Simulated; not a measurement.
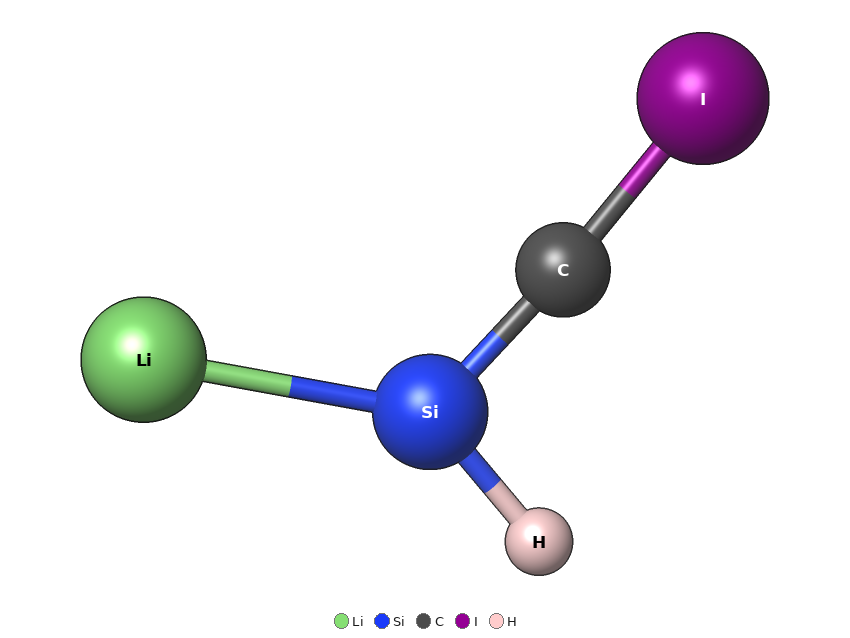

Charge +1, singlet. The geometry was computed by an optimisation with PBE0-D4/def2-TZVP. No frequency run is at hand to confirm it as a minimum. Level of theory: RKS PBE0-D4/def2-TZVPP, core potentials on I.

**Estimate the LUMO energy (Kohn–Sham orbital).**

−7.55 eV.

**Estimate the HOMO energy (Kohn–Sham orbital).**

−10.41 eV.

Timing: the PBE0-D4/def2-TZVPP run behind this (5 atoms in its input) took 2.8 s on 2 threads of Arm Neoverse V1. The host was shared, so the time is rough. The program was a development build.
